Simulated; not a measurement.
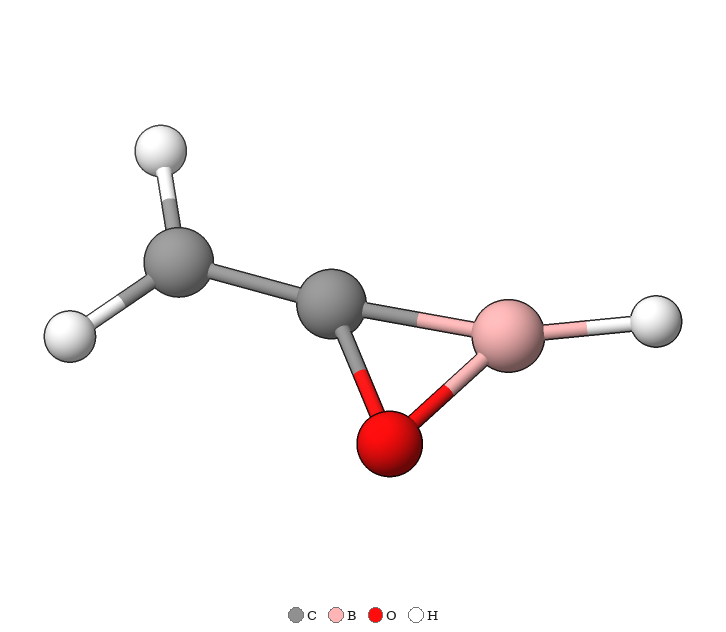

The computed structure is the end point of a PBE0-D4/def2-TZVP optimisation. No frequency run is at hand to confirm it as a minimum. Properties computed with RKS PBE0-D4/def2-TZVPP.

Computed properties:

The species is C₂H₃BO.
- HOMO energy (Kohn–Sham orbital): −7.39 eV
- LUMO energy (Kohn–Sham orbital): −1.28 eV
- HOMO–LUMO gap: 6.10 eV
- dispersion correction: −8.0 kJ/mol

The PBE0-D4/def2-TZVPP run behind this (7 atoms in its input) needed 1.7 s of wall time on 2 threads of Arm Neoverse V2. The host was shared, so the time is rough. The program was a development build.
